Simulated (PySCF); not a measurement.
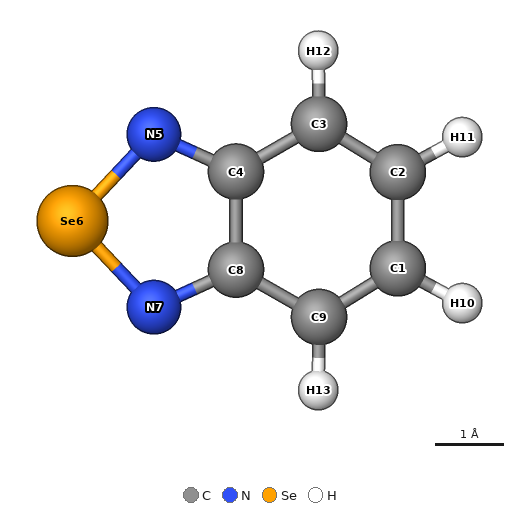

Figure 1. The structure (ball-and-stick view, seen on its broad side; atoms are numbered from 1 in the order of the input). Bond lengths as drawn: C–C 1.36 to 1.44 Å, C–H 1.08 Å, C–N 1.33 Å and N–Se 1.75 Å.

## NMR shielding calculation of C6H4N2Se

- system: C6H4N2Se (2,1,3-benzoselenadiazole)
- method: GIAO PBE0/pcSseg-1 NMR shielding, non-relativistic, gas phase (PySCF 2.14.0)

The geometry comes from this level: GFN2-xTB. Figures and captions count atoms from 1; the log counts them from 0 in places.

## Input
```
{"job": {"kind": "nmr", "xc": "PBE0", "basis": "pcSseg-1", "pop": true}, "charge": 0, "multiplicity": 1}
C     -1.507199    -0.696126     0.012358
C     -1.496022     0.715182    -0.077169
C     -0.330056     1.422317    -0.096918
C      0.888155     0.715113    -0.028404
N      2.101456     1.256591    -0.038072
Se     3.291182    -0.021530     0.063785
N      2.081465    -1.283793     0.118204
C      0.876880    -0.726192     0.060587
C     -0.352063    -1.417722     0.081640
H     -2.459885    -1.204563     0.026430
H     -2.440308     1.236407    -0.130029
H     -0.309729     2.498551    -0.162309
H     -0.348264    -2.493748     0.152170
```

The first line tells a small driver script what to run in PySCF; the rest is the geometry in Å.

Hardware: 1 CPU thread, shared host.

Launch command:
```bash
OMP_NUM_THREADS=1 python <driver script> task.json out
```

## The program's output
```
coarse grid: 58544 points
cycle   1  E = -2741.0156659887  dE =  9.644e-01  |g| = 8.638e-01  |ddm| = 4.275e+00
cycle   2  E = -2740.9160867264  dE =  9.958e-02  |g| = 9.763e-01  |ddm| = 1.557e+00
cycle   3  E = -2741.0790558010  dE = -1.630e-01  |g| = 2.305e-01  |ddm| = 1.206e+00
cycle   4  E = -2741.0924575609  dE = -1.340e-02  |g| = 9.254e-02  |ddm| = 3.905e-01
cycle   5  E = -2741.0946598149  dE = -2.202e-03  |g| = 2.310e-02  |ddm| = 1.028e-01
cycle   6  E = -2741.0947720671  dE = -1.123e-04  |g| = 7.365e-03  |ddm| = 2.490e-02
cycle   7  E = -2741.0947831320  dE = -1.106e-05  |g| = 2.075e-03  |ddm| = 8.687e-03
cycle   8  E = -2741.0947844377  dE = -1.306e-06  |g| = 6.049e-04  |ddm| = 3.241e-03
final grid: 123800 points
cycle   9  E = -2741.0947941122  dE =  2.518e-07  |g| = 1.234e-03  |ddm| = 2.703e-03
cycle  10  E = -2741.0947921238  dE =  1.988e-06  |g| = 3.070e-03  |ddm| = 4.230e-03
cycle  11  E = -2741.0947944906  dE = -2.367e-06  |g| = 3.575e-04  |ddm| = 3.029e-03
cycle  12  E = -2741.0947945260  dE = -3.539e-08  |g| = 3.972e-05  |ddm| = 3.854e-04
cycle  13  E = -2741.0947945263  dE = -2.983e-10  |g| = 1.214e-05  |ddm| = 4.094e-05
```

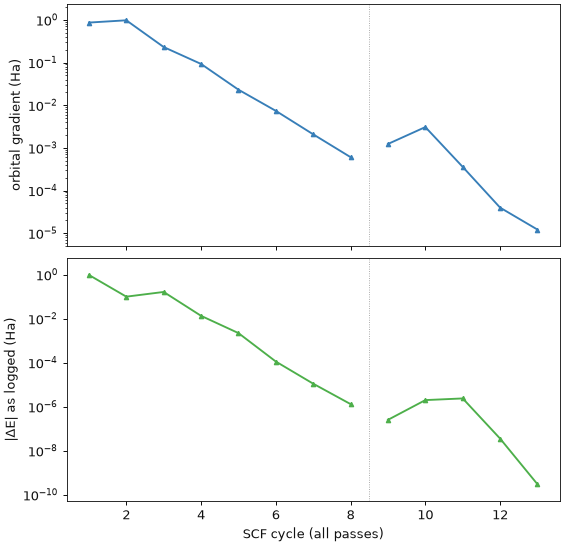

Figure 2. Convergence of the self-consistent field: orbital gradient and size of the energy change against the SCF cycle. The dotted line marks the change from a coarse to the final integration grid. The first 8 cycles use a coarse grid, the final grid takes over at cycle 9, and the field converges after 13 cycles in all.

```
converged SCF energy = -2741.0947945263

GIAO shielding tensors (ppm)
atom      isotropic    diamagn.    paramagn.     s11        s22        s33       span
  0 C       52.057     253.860    -201.803    -63.870     47.065    172.976    236.847
  1 C       52.048     253.862    -201.814    -63.875     47.039    172.979    236.854
  2 C       58.252     249.676    -191.424    -37.971     47.856    164.871    202.842
  3 C       25.494     252.154    -226.660    -45.767     -2.384    124.634    170.401
  4 N     -164.995     328.590    -493.585   -505.483   -178.451    188.950    694.433
  5 Se     395.395    2997.910   -2602.516   -170.400    618.914    737.670    908.070
  6 N     -165.076     328.577    -493.652   -505.575   -178.559    188.907    694.482
  7 C       25.490     252.159    -226.669    -45.765     -2.410    124.644    170.409
  8 C       58.241     249.673    -191.432    -37.996     47.846    164.873    202.869
  9 H       23.771      29.985      -6.214     20.152     24.162     26.999      6.846
 10 H       23.774      29.986      -6.213     20.152     24.164     27.005      6.853
 11 H       23.288      29.501      -6.213     18.380     23.993     27.492      9.112
 12 H       23.289      29.504      -6.214     18.380     23.993     27.495      9.115
```

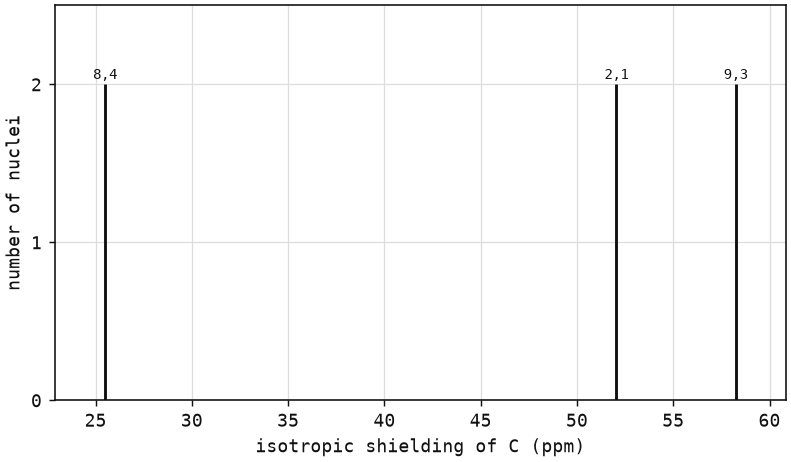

Figure 3. Isotropic shieldings of the carbon nuclei in this fixed geometry, labelled by atom number; shielding grows to the right, so chemical shift grows to the left. The least shielded is C8 (25.5 ppm), the most shielded C3 (58.3 ppm).

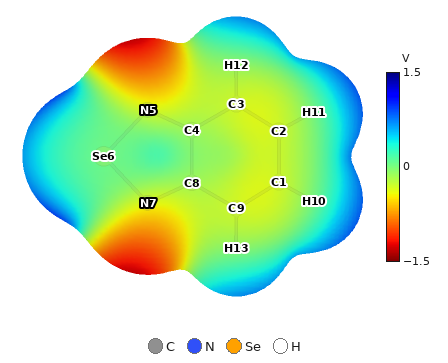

Figure 4. The molecular electrostatic potential painted on the density surface at 0.001 e/bohr³, seen face on; red is negative and blue positive. Its dipole moment is 1.05 D.

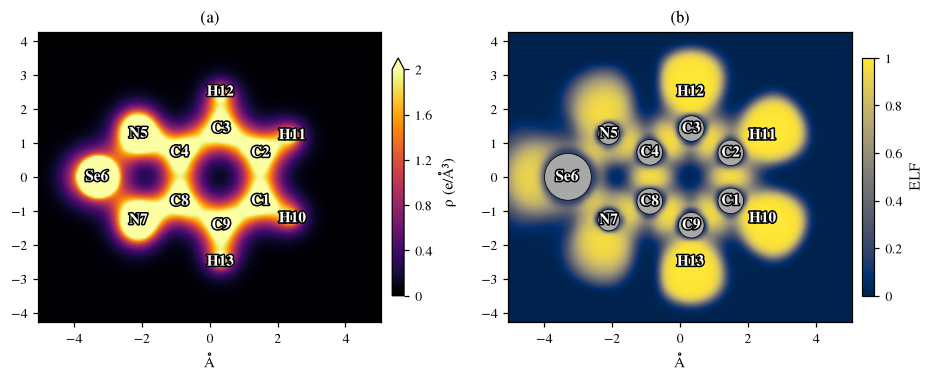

Figure 5. (a) total electron density; (b) ELF on the molecular plane. Grey discs, where drawn, cover atomic cores. The section cuts through C, N, Se and H sites. C–C (1.36 Å): ρ is about 2.2 e/Å³ halfway; the ELF peaks at about 0.95 between the atoms, as expected for localised, shared-pair bonding. C–C (1.41 Å): ρ is about 2 e/Å³ halfway; the ELF peaks at about 0.95 between the atoms, which marks a covalent bond.

## Summary

```json
{"quantity": "outcome", "value": "converged"}
{"quantity": "total energy", "value": "−2741.094795 hartree"}
{"quantity": "HOMO", "value": "−7.00 eV"}
{"quantity": "LUMO", "value": "−2.58 eV"}
{"quantity": "dipole moment", "value": "1.05 D"}
{"quantity": "isotropic shielding, C", "value": "25.5 to 58.3 ppm"}
{"quantity": "isotropic shielding, N", "value": "−165.1 to −165.0 ppm"}
{"quantity": "isotropic shielding, Se", "value": "395.4 ppm"}
{"quantity": "isotropic shielding, H", "value": "23.3 to 23.8 ppm"}
{"quantity": "wall time", "value": "41 s"}
{"quantity": "peak memory", "value": "0.92 GiB"}
```

## Notes

Settings chosen away from the usual ones: PBE0/pcSseg-1. Spin–orbit coupling is left out, which matters for the heavy atoms.

Hardware used: one thread of Arm Neoverse V1. The machine was shared with other jobs.
